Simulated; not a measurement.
C$_{2}$H$_{8}$AlNO

Input file:

```
crystal:
  periodic: [false, false, false]
  atoms:
    - { symbol: C, position_ang: [-1.8026, -0.045, -0.0789] }
    - { symbol: "N", position_ang: [-0.5561, 0.441, 0.4209] }
    - { symbol: C, position_ang: [0.5146, -0.259, -0.2652] }
    - { symbol: O, position_ang: [0.6784, 0.1145, -1.6092] }
    - { symbol: Al, position_ang: [2.295, 0.2528, 0.5615] }
    - { symbol: H, position_ang: [-1.975, 0.3219, -1.1524] }
    - { symbol: H, position_ang: [-2.6352, 0.4837, 0.4998] }
    - { symbol: H, position_ang: [-1.9223, -1.0864, -0.0073] }
    - { symbol: H, position_ang: [-0.523, 0.2056, 1.4794] }
    - { symbol: H, position_ang: [0.4537, -1.3647, -0.1018] }
    - { symbol: H, position_ang: [0.1119, -0.598, -2.0939] }
    - { symbol: H, position_ang: [2.6105, -0.2706, 2.0692] }
    - { symbol: H, position_ang: [2.7706, 1.7694, 0.2928] }
basis:
  gaussian: { orbitals: "6-31G*" }
hamiltonian:
  xc: hf
relax:
  f_tol: 0.015
  max_steps: 40
output:
  orbitals: {}
```

Run with:

```sh
dft run input.yaml --threads 1 --pin off --max-ram 2048MiB --backend cpu --events-out ev --progress --plain --runs-dir out
```

The fields are those of the run's last geometry, not of the input's.

Method: RHF/6-31G*.

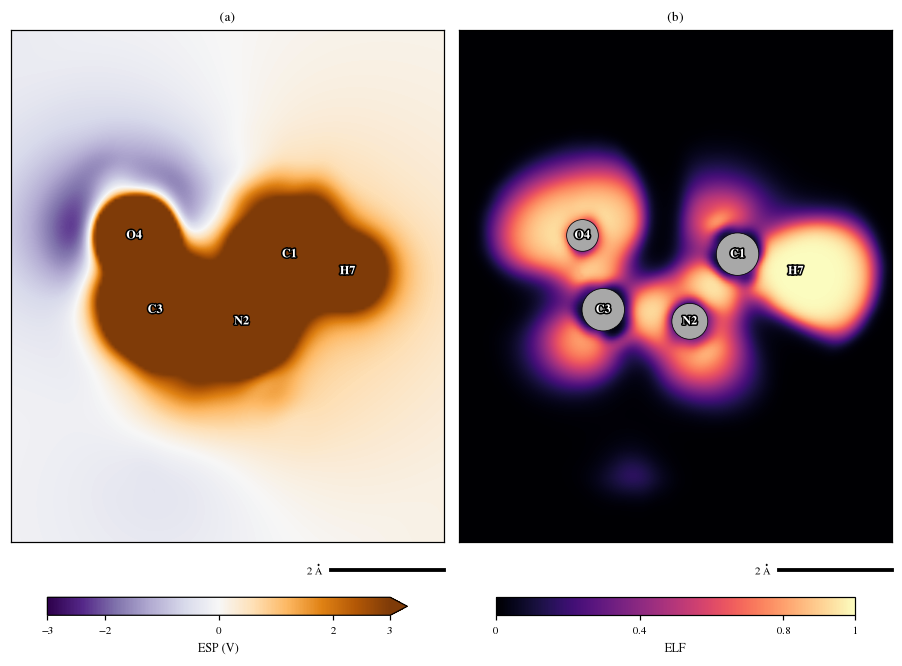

Figure 1. (a) molecular electrostatic potential; (b) ELF on the plane of atoms C1, N2 and C3. Grey discs cover the atomic cores in the ELF map.

> What does the map show?

- Atoms in the plane: C, N, O and H.
- C–O (1.38 Å): the ELF peaks at about 0.90 between the atoms (a polar covalent bond).
- C–N (1.46 Å): the ELF peaks at about 0.95 between the atoms, as expected for localised, covalent bonding.
- C–N (1.55 Å): the ELF peaks at about 0.90 between the atoms (a covalent bond).
- The ELF also peaks beside O4, away from the bonds: lone-pair regions.
- In this plane, outside the dense part of the molecule, the potential is most negative (−2.2 V) near O4.

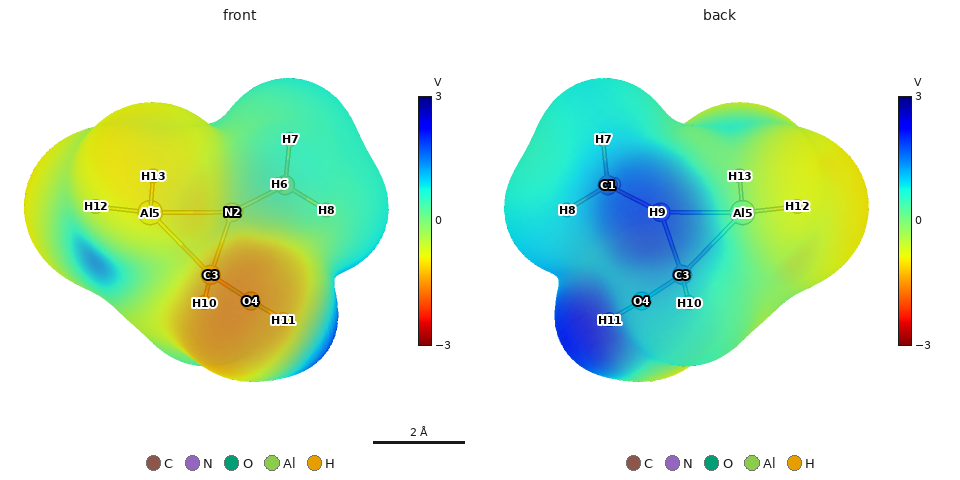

Figure 2. The molecular electrostatic potential painted on the density surface at 0.001 e/bohr³, seen from the front and from behind; the colour scale runs from red (negative) to blue (positive).

> Which sites attract a positive test charge, and which a negative one?

A positive charge is drawn to the negative regions and a negative charge to the positive ones. The most negative region (about −1.7 V) lies over O4, the most positive (about +2.3 V) over H11. O4 is a likely acceptor of a hydrogen bond.

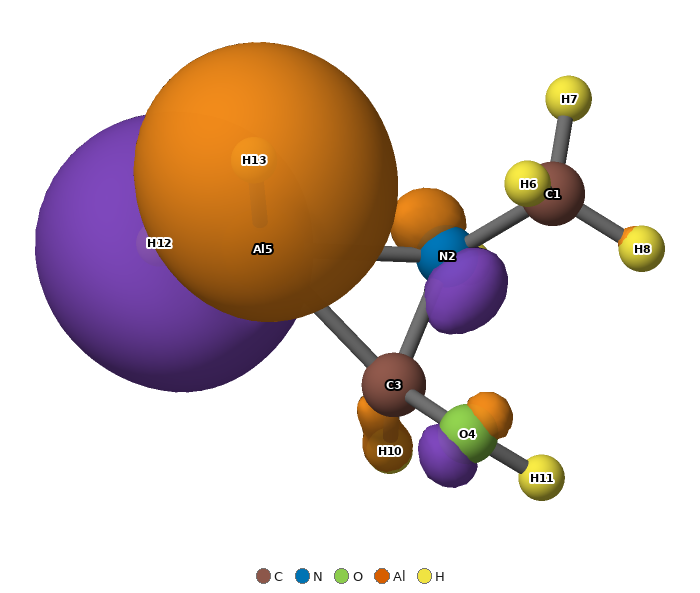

Figure 3. The HOMO−1 at ±0.08 Å⁻³ᐟ² (orange and purple are the two phases), seen across its widest extent.

> What is the character of this orbital?

Its weight (Hirshfeld) is mainly on Al5 (about 35 %), H12 (about 35 %) and H13 (about 25 %). Its energy is −10.92 eV.

The run behind this (13 atoms in its input) took 69 s of wall time on one thread of Arm Neoverse V2, with a peak memory of 0.18 GiB. The host was shared, and the program was a development build.
